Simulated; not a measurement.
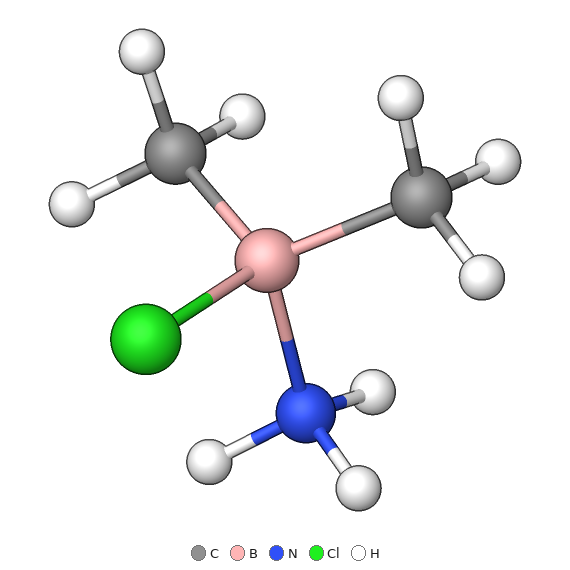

(Drawn from a calculation with the program.)

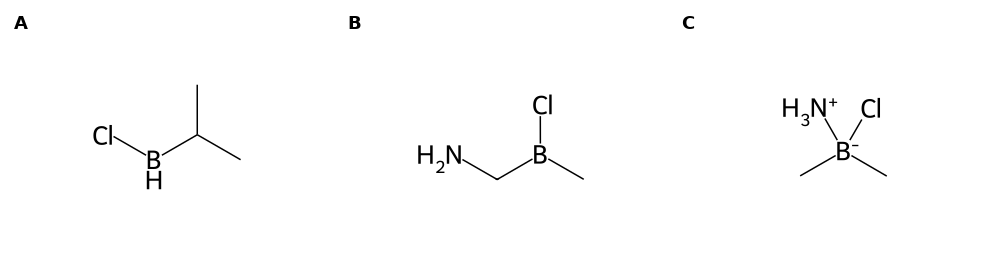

Question: Which structural formula matches the 3D model?

Answer: C, `C[B-](C)([NH3+])Cl`.

Cost: 3 timed runs behind this (inputs of 12 to 14 atoms) took 12 to 49 s of wall time each, on 4 threads of Arm Neoverse V1 or Intel Xeon Platinum 8259CL. The hosts were shared, so the times are rough. The program was a development build.
